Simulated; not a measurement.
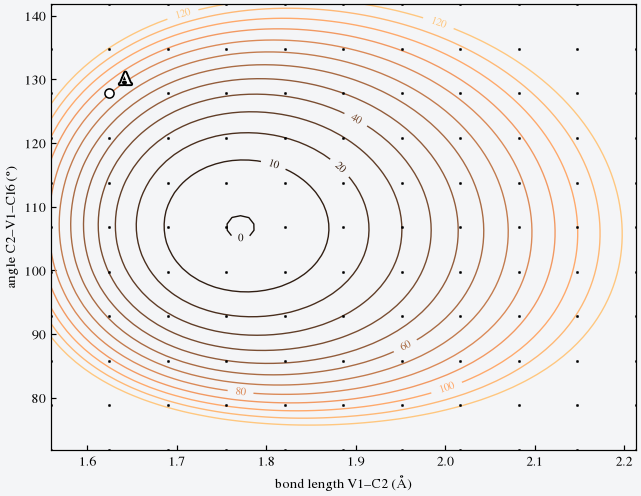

V(CH2)Cl3. First axis: bond length V1–C2. Second axis: angle C2–V1–Cl6. Nothing is relaxed (all other coordinates rigid). The grid has 11 × 11 points. Points are written as (first, second). Energies are in kJ/mol, from the lowest grid point. All numbers below come from RKS PBE-D4/def2-SVP.

In the figure: contour lines labelled in kJ/mol (none above 120), dots at the grid points, the point A. Between grid points the surface is interpolated.

Is A at rest? If not, where is it pushed?

Answer. A, at (1.624 Å, 127.8°), is not a stationary point. The computed force is 560 kJ/mol for each Å towards larger values of bond length V1–C2 and 4.6 kJ/mol for each degree towards smaller values of angle C2–V1–Cl6.

Timing: the run behind this (7 atoms in its input) took 18 min (wall time) on one thread of Arm Neoverse V1. The host was shared with other jobs. The program was a development build.
